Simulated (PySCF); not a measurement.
## NMR shielding calculation, with input and output: C₅H₁₂Si₂

- system: C₅H₁₂Si₂
- method: GIAO wB97X-D/pcSseg-1 NMR shielding, non-relativistic, gas phase (PySCF 2.14.0)

The geometry comes from this level: GFN2-xTB. It belongs to a series of runs on one base structure; here: wB97X-D/pcSseg-1; grid level 1; guess sap. Figures and captions count atoms from 1; the log counts them from 0 in places.

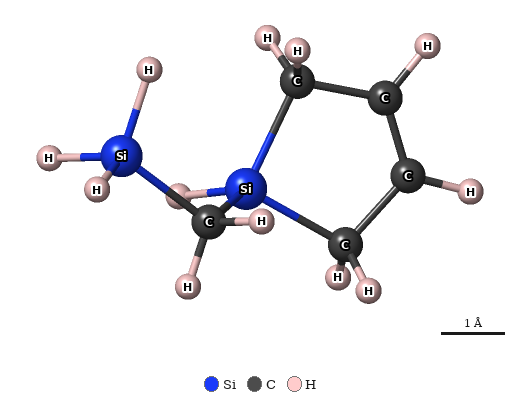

**Figure 1.** The input geometry (ball-and-stick view, seen at a tilt).

Input:
```
{"job": {"kind": "nmr", "xc": "wB97X-D", "basis": "pcSseg-1", "pop": false, "scf": {"guess": "sap"}, "grid": 1}, "charge": 0, "multiplicity": 1}
Si     3.008973    -0.304541    -0.148947
C      1.512645     0.861800    -0.112553
Si    -0.085754     0.136332    -0.839021
C     -1.629333     1.219272    -0.523215
C     -2.520229     0.349006     0.311398
C     -2.113821    -0.865845     0.635167
C     -0.772946    -1.337990     0.158817
H      2.741604    -1.496866     0.658194
H      3.289178    -0.700983    -1.529538
H      4.180938     0.385028     0.402106
H      1.762721     1.767868    -0.663285
H      1.331436     1.173130     0.916690
H      0.078768    -0.181516    -2.267456
H     -1.416219     2.148686     0.008621
H     -2.148280     1.506337    -1.438847
H     -3.475784     0.743986     0.628150
H     -2.712952    -1.536687     1.235603
H     -0.150795    -1.613354     1.012577
H     -0.889952    -2.244410    -0.436760
```

The first line tells a small driver script what to run in PySCF; the rest is the geometry in Å.

Run as:
```bash
OMP_NUM_THREADS=1 python <driver script> task.json out
```

What the program printed:
```
final grid: 68392 points
cycle   1  E = -714.4425578539  dE =  5.618e+01  |g| = 8.936e+00  |ddm| = 8.751e+01
cycle   2  E = -493.9366917824  dE =  2.205e+02  |g| = 2.165e+01  |ddm| = 8.921e+01
cycle   3  E = -712.3913059085  dE = -2.185e+02  |g| = 1.155e+01  |ddm| = 1.675e+01
cycle   4  E = -761.6644733780  dE = -4.927e+01  |g| = 4.637e+00  |ddm| = 1.470e+01
cycle   5  E = -774.1927198433  dE = -1.253e+01  |g| = 2.599e+00  |ddm| = 1.321e+01
cycle   6  E = -776.4280782111  dE = -2.235e+00  |g| = 7.849e-01  |ddm| = 6.020e+00
cycle   7  E = -776.5957103024  dE = -1.676e-01  |g| = 2.694e-01  |ddm| = 9.739e-01
cycle   8  E = -776.6122109594  dE = -1.650e-02  |g| = 1.497e-01  |ddm| = 3.842e-01
cycle   9  E = -776.6178176789  dE = -5.607e-03  |g| = 2.017e-02  |ddm| = 1.384e-01
cycle  10  E = -776.6180022247  dE = -1.845e-04  |g| = 7.968e-03  |ddm| = 4.573e-02
cycle  11  E = -776.6180263296  dE = -2.410e-05  |g| = 1.859e-03  |ddm| = 1.535e-02
cycle  12  E = -776.6180278681  dE = -1.539e-06  |g| = 7.479e-04  |ddm| = 4.531e-03
cycle  13  E = -776.6180280564  dE = -1.883e-07  |g| = 2.067e-04  |ddm| = 1.334e-03
cycle  14  E = -776.6180280751  dE = -1.872e-08  |g| = 5.674e-05  |ddm| = 4.847e-04
cycle  15  E = -776.6180280765  dE = -1.334e-09  |g| = 1.607e-05  |ddm| = 1.316e-04
cycle  16  E = -776.6180280766  dE = -9.686e-11  |g| = 6.733e-06  |ddm| = 3.154e-05
converged SCF energy = -776.6180280766

GIAO shielding tensors (ppm)
atom      isotropic    diamagn.    paramagn.     s11        s22        s33       span
  0 Si     425.054     878.751    -453.697    402.029    405.918    467.216     65.187
  1 C      196.568     259.276     -62.708    189.516    198.586    201.603     12.086
  2 Si     354.257     881.306    -527.049    308.208    375.212    379.349     71.141
  3 C      166.510     254.828     -88.318    154.186    159.385    185.959     31.773
  4 C       48.100     255.940    -207.839    -64.292     66.921    141.672    205.963
  5 C       48.183     255.576    -207.393    -63.782     67.057    141.273    205.055
  6 C      168.995     254.524     -85.530    156.822    160.772    189.390     32.568
  7 H       27.948      29.174      -1.227     23.847     27.397     32.599      8.752
  8 H       27.940      28.531      -0.591     24.456     26.192     33.172      8.716
  9 H       27.743      27.851      -0.109     24.003     25.323     33.901      9.898
 10 H       31.958      31.358       0.600     26.219     29.732     39.924     13.705
 11 H       32.103      34.092      -1.989     26.950     30.392     38.968     12.018
 12 H       27.170      30.508      -3.338     23.904     25.272     32.335      8.432
 13 H       30.387      32.424      -2.038     26.005     28.790     36.364     10.359
 14 H       30.111      30.576      -0.465     25.685     27.650     36.999     11.314
 15 H       25.774      29.937      -4.163     23.433     26.318     27.572      4.139
 16 H       25.777      30.225      -4.449     23.375     26.512     27.443      4.069
 17 H       30.361      33.583      -3.222     25.439     29.410     36.234     10.796
 18 H       30.194      31.370      -1.177     25.586     28.010     36.985     11.400
```

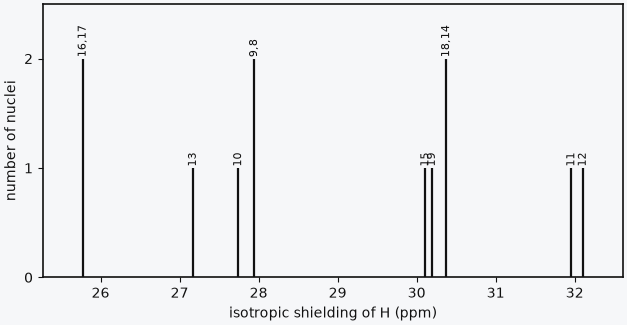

**Figure 2.** Isotropic shieldings of the hydrogen nuclei in this fixed geometry, labelled by atom number; shielding grows to the right, so chemical shift grows to the left. The least shielded is H16 (25.8 ppm), the most shielded H12 (32.1 ppm).

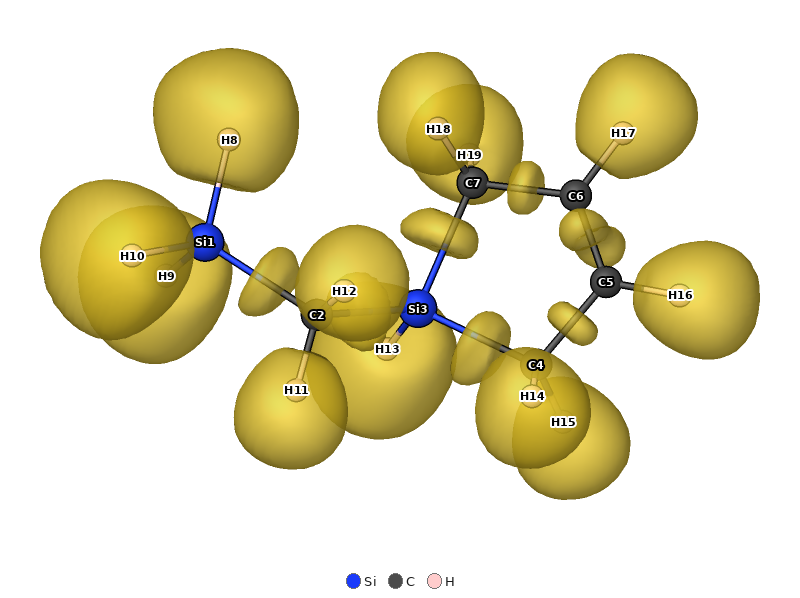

**Figure 3.** Isosurface of the ELF at 0.85 (yellow), seen at a tilt. Core shells and regions of very low density are left out. Along the contacts the grid gives the following. C–C (1.32 Å): the ELF peaks at about 0.90 between the atoms; a double or triple bond.

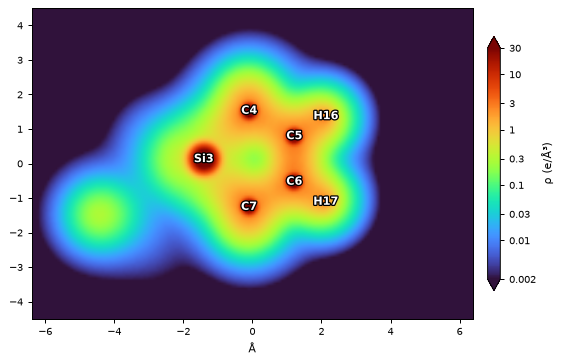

**Figure 4.** Total electron density on the plane of atoms C4, C5 and C6. Atoms in the plane: Si, C and H. C–H (1.08 Å): ρ is about 2 e/Å³ halfway.

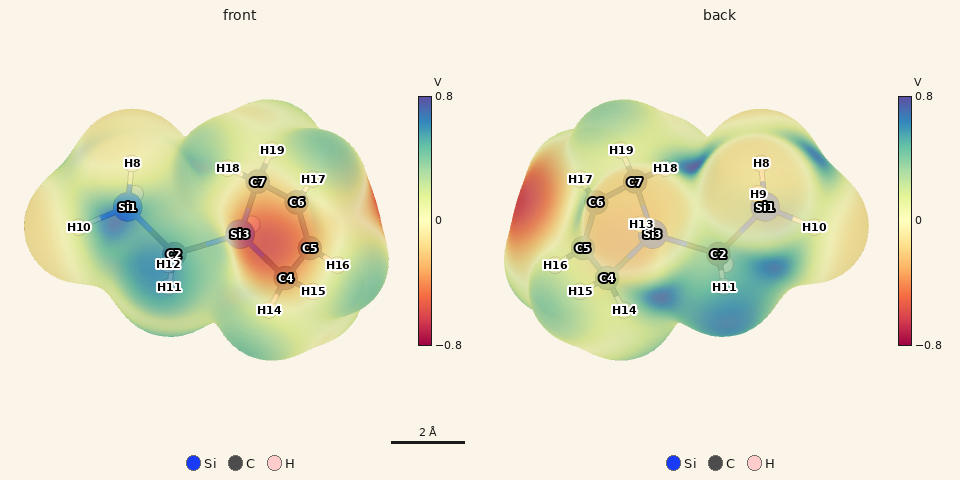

**Figure 5.** The electrostatic potential painted on the density surface at 0.001 e/bohr³, seen at a tilt and from behind; the colour scale runs from red (negative) to blue (positive). A positive charge is drawn to the negative regions and a negative charge to the positive ones.

Results in brief:

- outcome: converged
- total energy: −776.618028 hartree
- HOMO: −8.85 eV
- LUMO: 2.54 eV
- dipole moment: 0.59 D
- isotropic shielding, Si: 354.3 to 425.1 ppm
- isotropic shielding, C: 48.1 to 196.6 ppm
- isotropic shielding, H: 25.8 to 32.1 ppm
- hardware: 1 CPU thread, shared host
- wall time: 43 s
- peak memory: 0.94 GiB

Remarks:

Settings chosen away from the usual ones: wB97X-D/pcSseg-1; grid level 1; guess sap.

Hardware: one thread of Arm Neoverse V1. The machine was shared with other jobs.
